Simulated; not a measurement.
## Electronic structure of AlClH₄OS in real space

The calculation's input:

```
crystal:
  periodic: [false, false, false]
  atoms:
    - { symbol: Al, position_ang: [-0.080607, -0.218406, 0.043863] }
    - { symbol: O, position_ang: [-0.142948, -0.385167, 1.787672] }
    - { symbol: H, position_ang: [-1.013543, -0.537478, 2.172642] }
    - { symbol: Cl, position_ang: [1.844279, -0.292146, -0.789571] }
    - { symbol: H, position_ang: [-1.371454, -0.196595, -0.860913] }
    - { symbol: S, position_ang: [0.549851, 2.869892, 1.448378] }
    - { symbol: H, position_ang: [1.86088, 2.682014, 1.208594] }
    - { symbol: H, position_ang: [0.448743, 1.708886, 2.185334] }
basis:
  gaussian: { orbitals: "6-31G*" }
hamiltonian:
  xc: pbe0
  dispersion: d4
relax:
  f_tol: 0.03
  max_steps: 50
output:
  orbitals: {}
```

Run with:

```sh
dft run input.yaml --threads 1 --pin off --max-ram 2048MiB --backend cpu --events-out ev --progress --plain --runs-dir out
```

The fields are those of the run's last geometry, not of the input's.

Computed with RKS PBE0-D4/6-31G* in the program.

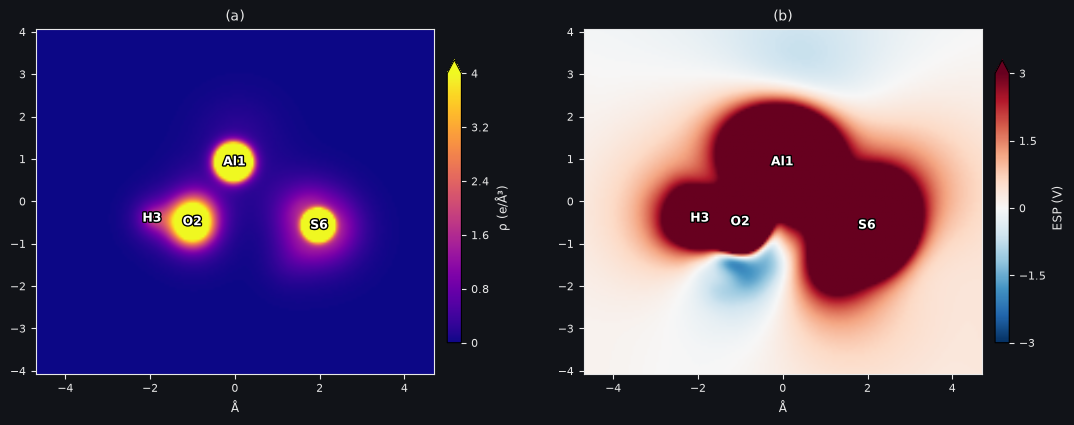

Figure 1. (a) total electron density; (b) molecular electrostatic potential on the plane of atoms O2, Al1 and S6.

Question: Describe what can be read from this map.

Answer:
- The section cuts through Al, O, H and S sites.
- Al–O (1.73 Å): ρ is about 0.81 e/Å³ halfway.
- Al–S (2.51 Å): the density is about 0.38 e/Å³ at the midpoint, with its minimum of 0.23 e/Å³ about 0.9 Å from Al.
- O–H (0.96 Å): ρ at the midpoint is about 3.6 e/Å³.
- In this plane, outside the dense part of the molecule, the potential is most negative (−1.9 V) near O2.

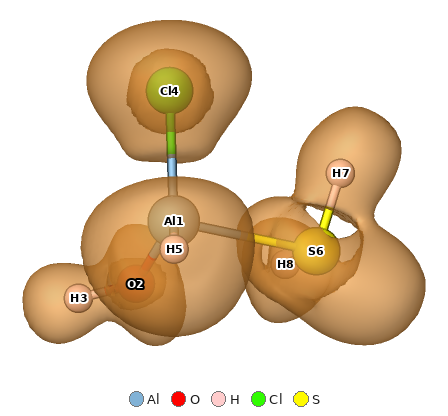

Figure 2. Isosurface of the ELF at 0.75 (orange), seen at an oblique angle. Core shells and regions of very low density are left out.

Question: Describe the localisation domains.

Answer: At this value the surface marks out one region around a hydrogen nucleus, one region on Cl in which the atom's valence shell and bonds are merged, one joined region spread over several atoms (H, O), in which their bonds and any lone pairs are merged and one joined region spread over several atoms (H, S), in which their bonds and any lone pairs are merged.


Al–O (1.73 Å): the ELF peaks at about 0.85 in the valence shell of O, 0.6 Å from its nucleus, and is about 0.45 at the midpoint. Al–Cl (2.14 Å): the ELF peaks at about 0.90 in the valence shell of Cl, 0.9 Å from its nucleus, and is about 0.80 at the midpoint.

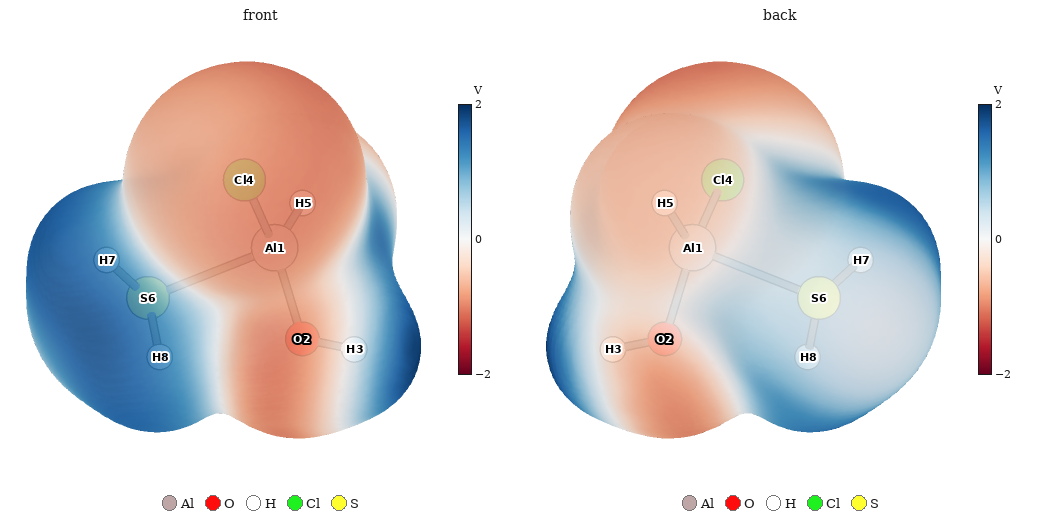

Figure 3. The electrostatic potential painted on the density surface at 0.001 e/bohr³, seen from the front and from behind; the colour scale runs from red (negative) to blue (positive).

Question: Where is the surface potential most negative and most positive?

Answer: The most negative region (about −1.0 V, or −23 kcal/mol for a unit charge) lies over O2 and Cl4, the most positive (about +1.9 V, or +44 kcal/mol for a unit charge) over H3.

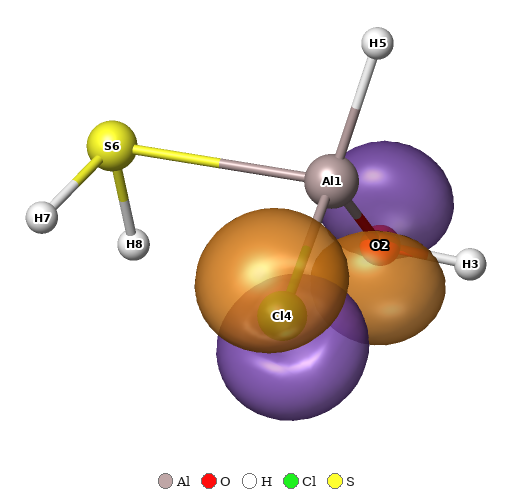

Figure 4. The HOMO−1 at ±0.2 Å⁻³ᐟ² (orange and purple are the two phases), seen from one side.

Question: Where does this orbital lie, and at what energy?

Answer: By Hirshfeld shares it lies mainly on Cl4 (about 45 %) and O2 (about 45 %); largely a combination of lone pairs on Cl4 and O2. Its energy is −8.28 eV.

Run time: the PBE0-D4/6-31G* relaxation behind this (8 atoms in its input) needed 82 s of wall time on one thread of Arm Neoverse V2, with a peak memory of 0.16 GiB. The host was shared, so the time is rough. The program was a development build.
